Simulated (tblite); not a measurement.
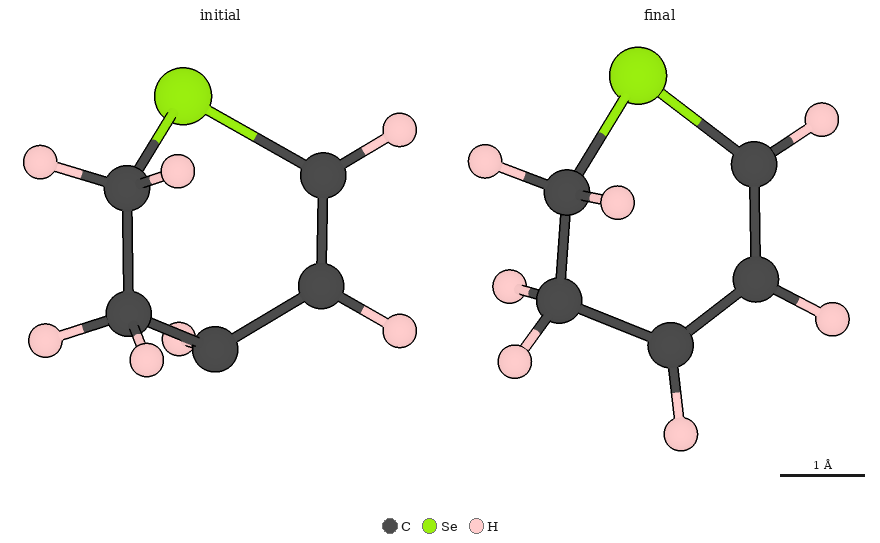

The structure of C$_{5}$H$_{7}$Se (multiplicity 2) before (left) and after (right) a relaxation, at one scale.

Style: ball-and-stick. Shown from a free direction.

Level of theory: tblite 0.8.0, GFN2-xTB geometry optimisation, gas phase. 

> Summarise the run.

The atom that moves furthest after the best rigid fit is an H atom (2.00 Å). Largest moves by element: H 2.00 Å, Se 0.67 Å, C 0.47 Å. Near-neighbour distances that change, for instance: C–C 1.489 → 1.364 Å, C–Se 1.944 → 1.859 Å, C–C 1.553 → 1.495 Å, C–C 1.333 → 1.389 Å. Bond angles that change, for instance: C–C–C 112.9° → 123.0°, C–C–H 109.8° → 119.6°, C–C–H 109.6° → 117.2°. Among other motions, torsion angles change about C–Se by about 40°, C–C by about 35°. After 74 geometry steps the energy has fallen by 152.5 kJ/mol. Cost: 0.61 s on 1 thread of Arm Neoverse N1, on a shared host.
